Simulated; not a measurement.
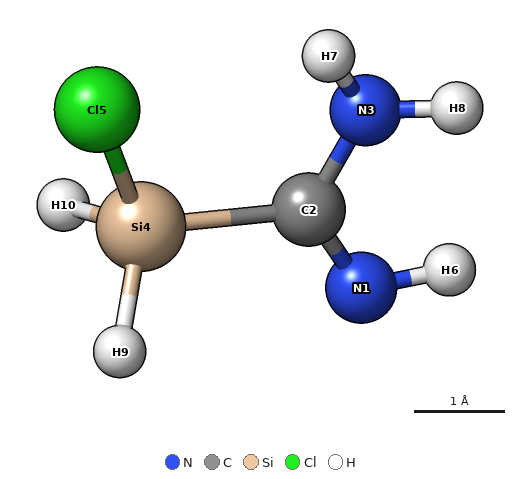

*The starting structure (ball-and-stick view, seen at a tilt; atoms are numbered from 1 in the order of the input).*

## CH5ClN2Si: geometry relaxation

CH5ClN2Si, set up with RKS BHLYP/STO-3G.

It belongs to a series of runs on one base structure; here: start relaxed.

## Input file
```yaml
crystal:
  periodic: [false, false, false]
  atoms:
    - { symbol: "N", position_ang: [-1.4258, -0.0033, 1.05] }
    - { symbol: C, position_ang: [-0.3168, -0.0195, 0.4744] }
    - { symbol: "N", position_ang: [0.8159, 0.1483, 1.1657] }
    - { symbol: Si, position_ang: [-0.1806, -0.3307, -1.44] }
    - { symbol: Cl, position_ang: [1.6419, 0.1565, -2.0963] }
    - { symbol: H, position_ang: [-1.3651, 0.2053, 2.0438] }
    - { symbol: H, position_ang: [1.7157, 0.3808, 0.6558] }
    - { symbol: H, position_ang: [0.8298, 0.6507, 2.0595] }
    - { symbol: H, position_ang: [-1.1925, 0.5388, -2.1593] }
    - { symbol: H, position_ang: [-0.4394, -1.7782, -1.7507] }
basis:
  gaussian: { orbitals: STO-3G }
hamiltonian:
  xc: bhlyp
relax:
  f_tol: 0.02
  max_steps: 40
```

Run on 1 thread of Arm Neoverse V1, 24 GiB of memory available, shared host.

Launched with:
```bash
dft run input.yaml --threads 1 --pin off --max-ram 2048MiB --backend cpu --events-out ev --progress --plain --runs-dir out
```

## Log
```
Error: YAML parse error: error: line 17 column 7: hamiltonian.xc: unknown variant `bhlyp`, expected one of `lda`, `lda-pw`, `pw92`, `pbe`, `pbesol`, `rpbe`, `revpbe`, `blyp`, `pbe0`, `revpbe0`, `b3lyp`, `b3lyp5`, `hse06`, `wpbeh`, `hiss`, `lc_wpbe`, `cam_b3lyp`, `hf`, `r2scan`, `r2scanh`, `r2scan0`, `r2scan50`
  --> <input>:17:7
   |
15 |   gaussian: { orbitals: STO-3G }
16 | hamiltonian:
17 |   xc: bhlyp
   |       ^ hamiltonian.xc: unknown variant `bhlyp`, expected one of `lda`, `lda-pw`, `pw92`, `pbe`, `pbesol`, `rpbe`, `revpbe`, `blyp`, `pbe0`, `revpbe0`, `b3lyp`, `b3lyp5`, `hse06`, `wpbeh`, `hiss`, `lc_wpbe`, `cam_b3lyp`, `hf`, `r2scan`, `r2scanh`, `r2scan0`, `r2scan50`
18 | relax:
19 |   f_tol: 0.02
   |
```

## Outcome

- outcome: refused by the program

## What went wrong

The program refused the input: “YAML parse error: error: line 17 column 7: hamiltonian.xc: unknown variant `bhlyp`, expected one of `lda`, `lda-pw`, `pw92`, `pbe`, `pbesol`, `rpbe`, `revpbe`, `blyp`, `pbe0`, `revpbe0`, `b3lyp`, `b3lyp5`, `hse06`, `wpbeh`, `hiss`, `lc_wpbe`, `cam_b3lyp`, `hf`, `r2scan`, `r2scanh`, `r2scan0`, `r2scan50` --> …”

Timing: the BHLYP/STO-3G relaxation behind this (10 atoms in its input) lasted 0.01 s of wall time on one thread of Arm Neoverse V1. The machine was shared, and the program was a development build.
